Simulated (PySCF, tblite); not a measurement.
# C6H8ClFS: geometry, infrared bands and NMR shifts

Wanted: the infrared bands and NMR shifts of C6H8ClFS (`F[C@@H](Cl)[C@H]1CCC(=S)C1`), by calculation.

Computed with tblite 0.8.0 and PySCF 2.14.0, with density-fitted response routines of our own, on a single molecule in the gas phase. Atoms count from 0, in the outputs and in this text.

## Step 1: Starting geometry

17 atoms, charge 0, multiplicity 1; geometry from: force field or distance geometry start.

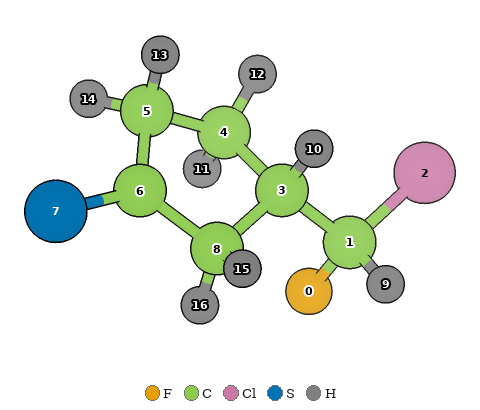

As it starts; fluorine amber, carbon green, chlorine pink, sulfur blue, hydrogen grey, atoms numbered.

## Step 2: Optimising the geometry with GFN2-xTB

The job: settings as JSON, then the geometry in Å.

```
{"job": {"kind": "relax", "xc": "GFN2-xTB", "basis": "xTB"}, "charge": 0, "multiplicity": 1}
F     -2.222700    -0.636700    -1.007400
C     -2.007800     0.434200    -0.201200
Cl    -3.020800     0.276300     1.252300
C     -0.524600     0.486300     0.164900
C      0.005300    -0.802900     0.844000
C      1.518700    -0.700900     0.709400
C      1.664100     0.056000    -0.585100
S      3.113600     0.237000    -1.385900
C      0.369300     0.633100    -1.066200
H     -2.310400     1.332900    -0.722800
H     -0.342700     1.326000     0.845200
H     -0.355200    -1.694300     0.305500
H     -0.306100    -0.888500     1.893100
H      1.952200    -0.106200     1.525000
H      1.995000    -1.675700     0.681600
H      0.462600     1.686000    -1.349700
H      0.002500     0.049400    -1.912600
```

Run with:

```console
$ OMP_NUM_THREADS=1 python probes_run.py task.json out
```

This one command runs all jobs of the session in turn.

What it wrote:

```text
step      E/eV     max force
  0    -801.32407    2.129
  1    -801.40694    0.437
  2    -801.41921    0.252
  3    -801.43054    0.170
  4    -801.43410    0.159
  5    -801.43780    0.149
  6    -801.44006    0.132
  7    -801.44242    0.101
  8    -801.44350    0.070
  9    -801.44402    0.049
 10    -801.44428    0.031
 11    -801.44444    0.030
 12    -801.44454    0.023
 13    -801.44462    0.022
 14    -801.44469    0.020
 15    -801.44475    0.020
 16    -801.44481    0.017
 17    -801.44487    0.020
 18    -801.44492    0.020
 19    -801.44499    0.021
 20    -801.44506    0.024
 21    -801.44512    0.023
 22    -801.44519    0.021
 23    -801.44525    0.019
 24    -801.44532    0.021
 25    -801.44539    0.024
 26    -801.44544    0.019
 27    -801.44548    0.013
 28    -801.44550    0.012
 29    -801.44553    0.014
 30    -801.44558    0.025
 31    -801.44565    0.030
 32    -801.44571    0.024
 33    -801.44575    0.018
 34    -801.44579    0.016
 35    -801.44583    0.017
 36    -801.44587    0.018
 37    -801.44591    0.014
 38    -801.44592    0.008
```

The steps of the relaxation: (not every step is listed)

| step | energy from step 0 (eV) | largest force (eV/Å) |
| --- | --- | --- |
| 0 | 0.0000 | 2.1289 |
| 1 | -0.0829 | 0.4374 |
| 2 | -0.0951 | 0.2523 |
| 3 | -0.1065 | 0.1705 |
| 4 | -0.1100 | 0.1592 |
| 5 | -0.1137 | 0.1490 |
| 6 | -0.1160 | 0.1321 |
| 7 | -0.1183 | 0.1011 |
| 8 | -0.1194 | 0.0701 |
| 10 | -0.1202 | 0.0309 |
| 12 | -0.1205 | 0.0230 |
| 14 | -0.1206 | 0.0195 |
| 16 | -0.1207 | 0.0175 |
| 18 | -0.1209 | 0.0201 |
| 20 | -0.1210 | 0.0241 |
| 22 | -0.1211 | 0.0215 |
| 24 | -0.1213 | 0.0206 |
| 26 | -0.1214 | 0.0192 |
| 28 | -0.1214 | 0.0121 |
| 30 | -0.1215 | 0.0251 |
| 32 | -0.1216 | 0.0239 |
| 33 | -0.1217 | 0.0177 |
| 34 | -0.1217 | 0.0162 |
| 35 | -0.1218 | 0.0173 |
| 36 | -0.1218 | 0.0182 |
| 37 | -0.1218 | 0.0137 |
| 38 | -0.1218 | 0.0078 |

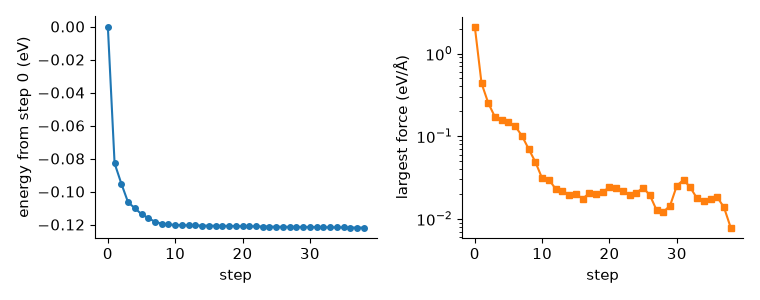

Energy and largest force along the relaxation.

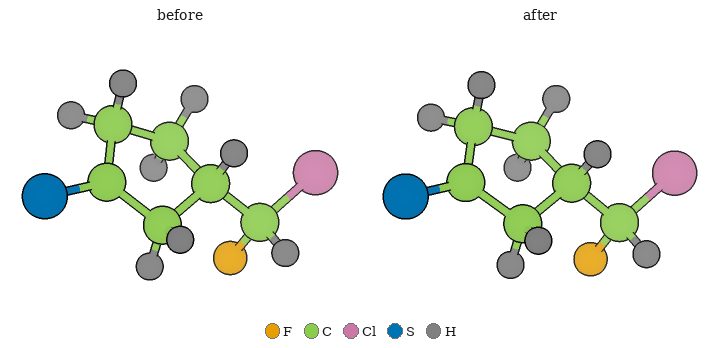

The geometry before (left) and after (right).

Distances of close pairs at the start and the end, largest changes first:

| bond | before (Å) | after (Å) | change (Å) |
| --- | --- | --- | --- |
| C6–S7 | 1.666 | 1.617 | -0.049 |
| C3–C4 | 1.550 | 1.535 | -0.015 |
| C1–H9 | 1.082 | 1.096 | +0.014 |
| C5–C6 | 1.507 | 1.496 | -0.011 |
| C4–H11 | 1.102 | 1.091 | -0.011 |
| C4–H12 | 1.098 | 1.088 | -0.010 |
| C1–C3 | 1.529 | 1.520 | -0.009 |
| C1–Cl2 | 1.779 | 1.786 | +0.008 |

The next job starts from the end point, and lists it.

## Step 3: Infrared spectrum with GFN2-xTB

The job: settings as JSON, then the geometry in Å.

```
{"job": {"kind": "ir", "xc": "GFN2-xTB", "basis": "xTB"}, "charge": 0, "multiplicity": 1}
F     -2.224569    -0.640048    -1.023773
C     -1.991863     0.419052    -0.202790
Cl    -3.016758     0.224764     1.247517
C     -0.524063     0.493284     0.185484
C     -0.008245    -0.784681     0.861644
C      1.506195    -0.706359     0.674994
C      1.703224     0.057277    -0.595712
S      3.106789     0.233868    -1.378148
C      0.398436     0.646551    -1.031728
H     -2.338173     1.315579    -0.730457
H     -0.400584     1.347989     0.856540
H     -0.405635    -1.655489     0.338078
H     -0.302223    -0.843782     1.907223
H      1.971701    -0.144362     1.490213
H      1.993667    -1.680393     0.639258
H      0.508876     1.673894    -1.378184
H      0.016227     0.054887    -1.870068
```

What it wrote:

```text
mode    cm-1     km/mol
  1      44.0      5.59
  2      79.1      0.62
  3     125.9      1.86
  4     146.5      5.45
  5     224.8      0.86
  6     254.2      4.48
  7     338.3      3.27
  8     372.8      9.83
  9     385.9      1.08
 10     483.0      1.49
 11     538.0      1.78
 12     646.2      7.89
 13     715.3      1.11
 14     763.7     23.99
 15     847.1      1.31
 16     890.3      9.31
 17     913.9     25.15
 18     956.6     14.42
 19     991.3     32.06
 20    1035.6      7.60
 21    1087.1     23.25
 22    1100.6      5.28
 23    1116.3     22.41
 24    1142.5     48.08
 25    1172.6     37.17
 26    1183.2     19.30
 27    1192.9      6.54
 28    1217.9      4.09
 29    1249.2     17.21
 30    1261.4      7.70
 31    1285.5      9.21
 32    1291.1      1.37
 33    1324.6     55.35
 34    1338.6     28.80
 35    1432.0     15.89
 36    1435.3      9.95
 37    1483.1      3.07
 38    2913.2      7.49
 39    2942.5      0.57
 40    2945.5      3.54
 41    2959.4     16.33
 42    2999.6     11.47
 43    3002.7      9.92
 44    3006.1     11.73
 45    3029.7     27.98
```

Which atoms move in the most intense modes:

| cm⁻¹ | km/mol | atoms |
| --- | --- | --- |
| 764 | 24.0 | C1 33 % |
| 914 | 25.1 | C8 18 %, H16 14 %, H15 13 % |
| 991 | 32.1 | C1 18 %, H15 15 %, F0 12 %, H10 10 % |
| 1142 | 48.1 | H13 15 %, C3 12 %, C4 12 %, C6 10 % |
| 1173 | 37.2 | C6 47 %, H14 12 %, C8 10 %, C5 10 % |
| 1325 | 55.4 | C6 29 %, H11 17 %, H10 12 % |
| 1339 | 28.8 | H11 16 %, C6 15 %, H10 10 %, C3 10 % |
| 3030 | 28.0 | H12 92 % |

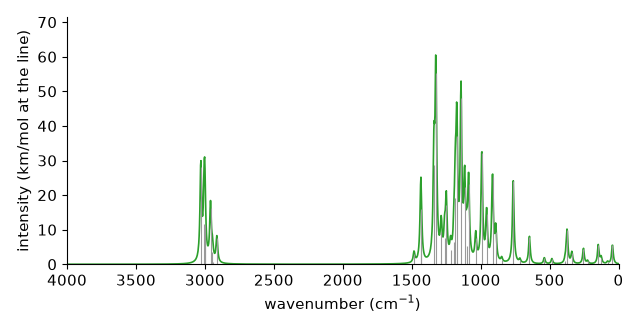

The infrared spectrum from these modes, unscaled. Lines are broadened to a width of 14 cm⁻¹ (Lorentzian).

## Step 4: NMR shieldings: PBE0/pcSseg-1

The job, as its differences from that of step 3:

```diff
@@ -1,2 +1,2 @@
-{"job": {"kind": "ir", "xc": "GFN2-xTB", "basis": "xTB"}, "charge": 0, "multiplicity": 1}
+{"job": {"kind": "nmr", "xc": "PBE0", "basis": "pcSseg-1"}, "charge": 0, "multiplicity": 1}
 F     -2.224569    -0.640048    -1.023773
```

With the program's defaults for keys left out, this is: GIAO PBE0/pcSseg-1 NMR shielding, non-relativistic, gas phase.

What it wrote:

```text
coarse grid: 15816 points
cycle   1  E = -1190.7929067057  dE =  1.291e+00  |g| = 6.119e-01  |ddm| = 3.883e+00
cycle   2  E = -1190.6953564959  dE =  9.755e-02  |g| = 9.472e-01  |ddm| = 1.385e+00
cycle   3  E = -1190.8728948362  dE = -1.775e-01  |g| = 1.425e-01  |ddm| = 9.370e-01
cycle   4  E = -1190.8767740402  dE = -3.879e-03  |g| = 7.688e-02  |ddm| = 2.335e-01
cycle   5  E = -1190.8782817773  dE = -1.508e-03  |g| = 1.788e-02  |ddm| = 1.028e-01
cycle   6  E = -1190.8783490308  dE = -6.725e-05  |g| = 4.425e-03  |ddm| = 1.922e-02
cycle   7  E = -1190.8783527059  dE = -3.675e-06  |g| = 1.268e-03  |ddm| = 4.985e-03
final grid: 145320 points
cycle   8  E = -1190.9414902991  dE = -4.228e-05  |g| = 1.148e-02  |ddm| = 3.596e-02
cycle   9  E = -1190.9414111563  dE =  7.914e-05  |g| = 2.063e-02  |ddm| = 3.341e-02
cycle  10  E = -1190.9415206890  dE = -1.095e-04  |g| = 2.964e-03  |ddm| = 2.546e-02
cycle  11  E = -1190.9415228762  dE = -2.187e-06  |g| = 5.678e-04  |ddm| = 3.425e-03
cycle  12  E = -1190.9415229361  dE = -5.987e-08  |g| = 1.443e-04  |ddm| = 5.715e-04
cycle  13  E = -1190.9415229392  dE = -3.140e-09  |g| = 4.931e-05  |ddm| = 1.354e-04
cycle  14  E = -1190.9415229397  dE = -5.034e-10  |g| = 9.455e-06  |ddm| = 5.277e-05
converged SCF energy = -1190.9415229397

GIAO shielding tensors (ppm)
atom      isotropic    diamagn.    paramagn.     s11        s22        s33       span
  0 F      345.122     473.859    -128.738    284.527    326.629    424.209    139.683
  1 C       76.223     238.197    -161.974     43.453     79.069    106.148     62.695
  2 Cl     707.586    1145.279    -437.693    408.122    689.167   1025.469    617.346
  3 C      133.176     249.811    -116.635    109.086    135.011    155.431     46.344
  4 C      158.579     246.922     -88.343    130.952    170.939    173.846     42.894
  5 C      132.559     247.473    -114.914    114.483    117.381    165.814     51.332
  6 C      -95.699     259.801    -355.499   -253.686   -145.218    111.808    365.494
  7 S     -435.623    1055.331   -1490.954  -1659.702   -363.092    715.925   2375.627
  8 C      129.959     247.710    -117.751    110.430    115.797    163.650     53.219
  9 H       25.234      27.350      -2.116     21.677     25.116     28.909      7.232
 10 H       29.108      31.550      -2.443     26.027     28.528     32.768      6.741
 11 H       29.332      30.134      -0.802     24.165     30.452     33.379      9.214
 12 H       29.218      29.662      -0.444     23.206     29.562     34.886     11.680
 13 H       28.754      28.981      -0.226     24.202     28.310     33.751      9.548
 14 H       28.448      28.948      -0.501     23.997     28.380     32.965      8.968
 15 H       28.610      30.147      -1.537     24.199     28.660     32.970      8.771
 16 H       28.739      29.666      -0.927     23.951     29.972     32.293      8.341
```

It took 51 s on 1 thread of Arm Neoverse V1, shared host; peak memory 0.94 GiB.

The references, computed at this level on geometries of the same kind, shield at (ppm): ¹H TMS 31.72, ¹³C TMS 186.9, ¹⁹F CFCl3 170.9, ³³S CS2 504, ³⁵Cl HCl 950. Their shielding less the atom's gives the shift. The references are single molecules in the gas phase.

| atoms | environment | σ (ppm) | δ (ppm) | δ scaled to CDCl3 |
| --- | --- | --- | --- | --- |
| C6 | thiocarbonyl carbon | -95.7 | 282.6 | 269.5 |
| C1 | sp3 CH bonded to Cl and F | 76.2 | 110.7 | 106.1 |
| C8 | sp3 CH2 in a ring | 130.0 | 57.0 | 53.7 |
| C5 | sp3 CH2 in a ring | 132.6 | 54.4 | 51.1 |
| C3 | sp3 CH in a ring | 133.2 | 53.7 | 50.5 |
| C4 | sp3 CH2 in a ring | 158.6 | 28.3 | 25.8 |
| H9 | hydrogen on an sp3 CH bonded to Cl and F | 25.23 | 6.48 | 6.22 |
| H14 | hydrogen on an sp3 CH2 in a ring | 28.45 | 3.27 | 3.19 |
| H15 | hydrogen on an sp3 CH2 in a ring | 28.61 | 3.11 | 3.03 |
| H16 | hydrogen on an sp3 CH2 in a ring | 28.74 | 2.98 | 2.91 |
| H13 | hydrogen on an sp3 CH2 in a ring | 28.75 | 2.96 | 2.90 |
| H10 | hydrogen on an sp3 CH in a ring | 29.11 | 2.61 | 2.57 |
| H12 | hydrogen on an sp3 CH2 in a ring | 29.22 | 2.50 | 2.46 |
| H11 | hydrogen on an sp3 CH2 in a ring | 29.33 | 2.39 | 2.35 |
| F0 | fluorine on an sp3 carbon | 345.1 | -174.2 | – |
| Cl2 | chlorine bonded to C | 708 | 242 | – |
| S7 | thione sulfur | -436 | 939 | – |

The scaled column applies a straight-line fit of computed shieldings to shifts measured in CDCl3, with any fitted terms for Cl, Br or S neighbours, and one for carbons that bear F (root-mean-square error 0.16 ppm for H, 1.9 ppm for C).

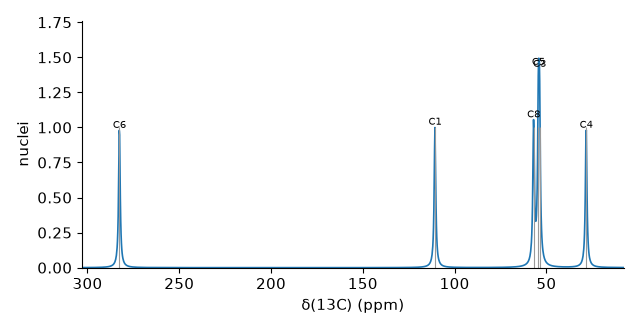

¹³C lines at the computed shifts, without couplings. Lines are broadened to a width of 1 ppm (Lorentzian).

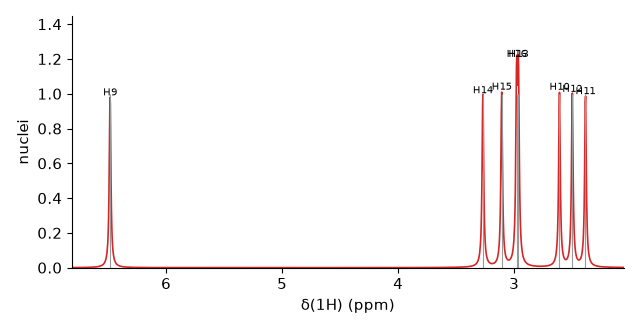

¹H lines at the computed shifts, without couplings. Lines are broadened to a width of 0.02 ppm (Lorentzian).

Charges from the same density, by scheme (e):

| atoms | Mulliken | IAO | Hirshfeld | ESP fit |
| --- | --- | --- | --- | --- |
| F0 | -0.29 | -0.29 | -0.08 | -0.07 |
| C1 | 0.25 | 0.19 | 0.10 | -0.42 |
| Cl2 | -0.11 | -0.10 | -0.06 | -0.07 |
| C3 | -0.39 | -0.13 | -0.04 | 0.34 |
| C4 | -0.16 | -0.27 | -0.08 | 0.19 |
| C5 | -0.08 | -0.28 | -0.07 | -0.25 |
| C6 | -0.40 | -0.02 | 0.06 | 0.14 |
| S7 | -0.05 | -0.09 | -0.14 | -0.24 |
| C8 | 0.00 | -0.29 | -0.08 | -0.20 |

ESP fit charges:

F0 -0.07; C1 -0.42; Cl2 -0.07; C3 0.34; C4 0.19; C5 -0.25; C6 0.14; S7 -0.24; C8 -0.20; H9 0.27; H10 0.00; H11 0.01; H12 -0.04; H13 0.10; H14 0.09; H15 0.06; H16 0.11

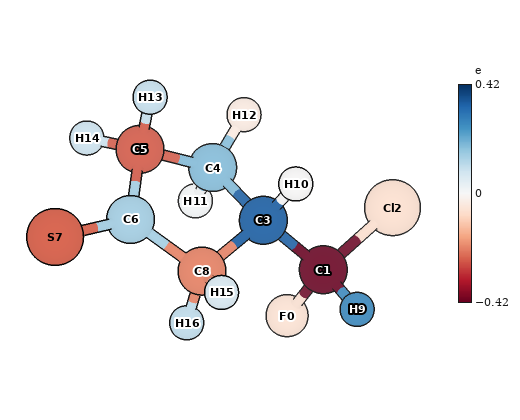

ESP fit charges, as colours on the atoms.

Mayer bond orders: F0–C1 0.93, C1–Cl2 1.02, C1–C3 0.97, C3–C4 0.97, C4–C5 1.03, C5–C6 0.97, C6–S7 1.93, C6–C8 0.97, C8–C3 0.96.

Ring of atoms C3, C4, C5, C6, C8: NICS(0) 1.9, NICS(1) -2.6, NICS(1)zz -1.6 ppm.

Orbitals, density, ELF and potential are computed afterwards from the orbital file.

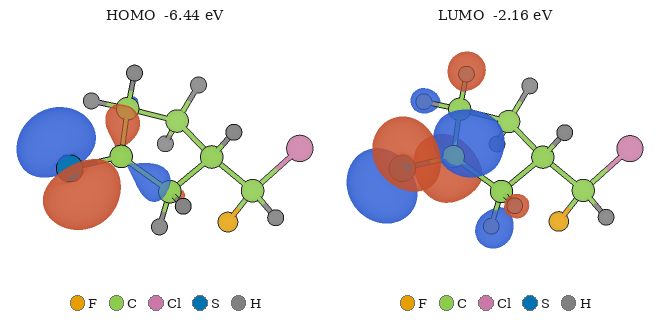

Frontier orbitals at PBE0/pcSseg-1; each surface holds 70 % of the orbital's density, blue and red mark the sign.

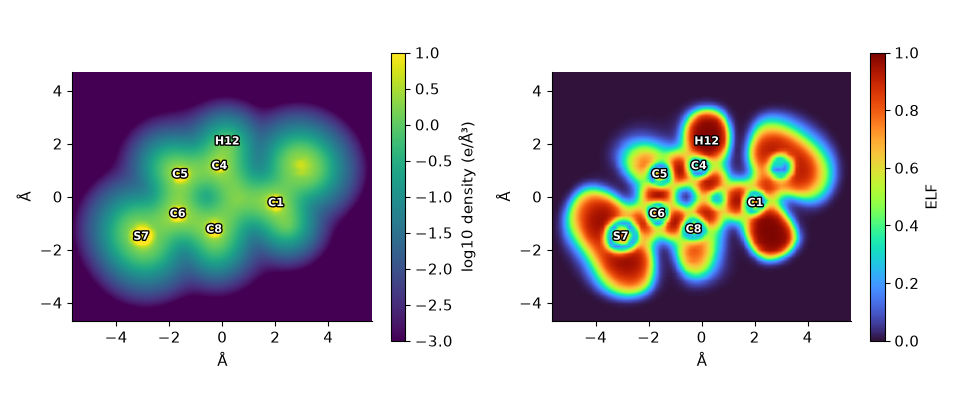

Density (left) and ELF (right) in a plane through or near 7 of the atoms.

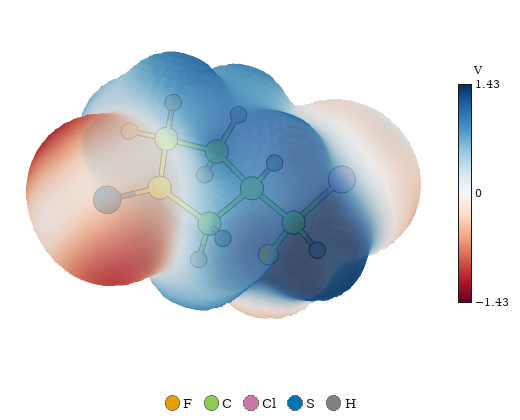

The potential that a unit positive charge feels on the 0.002 e/bohr³ surface, from -1.00 V near S7 to 1.43 V near H9.

## Step 5: Summary of results

| quantity | value |
| --- | --- |
| strongest single infrared mode (GFN2-xTB) | 1325 cm⁻¹, 55 km/mol |
| zero-point energy (GFN2-xTB) | 79.9 kcal/mol |
| ¹³C shifts against TMS (PBE0/pcSseg-1) | 282.6, 110.7, 57.0, 54.4, 53.7, 28.3 ppm |
| ¹H shifts against TMS (PBE0/pcSseg-1) | 6.48, 3.27, 3.11, 2.98, 2.96, 2.61, 2.50, 2.39 ppm |
| ¹⁹F shifts against CFCl3 (PBE0/pcSseg-1) | -174.2 ppm |
| ³⁵Cl shifts against HCl (PBE0/pcSseg-1) | 242 ppm |
| ³³S shifts against CS2 (PBE0/pcSseg-1) | 939 ppm |
| surface potential, least and greatest | -1.00 V and 1.43 V |

Over 38 steps the energy fell by 0.122 eV; of the bonded pairs, C6–S7 changed most, 1.666 to 1.617 Å. All 45 modes are real, so the xTB geometry is a minimum. The strongest single mode, at 1325 cm⁻¹, is spread over several atoms, C6, H11, H10 among them. GFN2-xTB is a fitted tight-binding method: band positions and strengths are rough. Its intensities can rank the bands wrongly. C6 (thiocarbonyl carbon) lies farthest downfield among carbon, at 282.6 ppm; the small n→π* gap of C=S deshields it strongly. H9 (hydrogen on an sp3 CH bonded to Cl and F) lies farthest downfield among hydrogen, at 6.48 ppm; its carbon carries Cl and F, which withdraws density. At PBE0/pcSseg-1: Shielding is most anisotropic at S7 (span 2376 ppm, paramagnetic term -1491 ppm). By nearest atom (PBE0/pcSseg-1), the HOMO sits on S7 82 % and the LUMO on C6 42 %; S7 38 %.
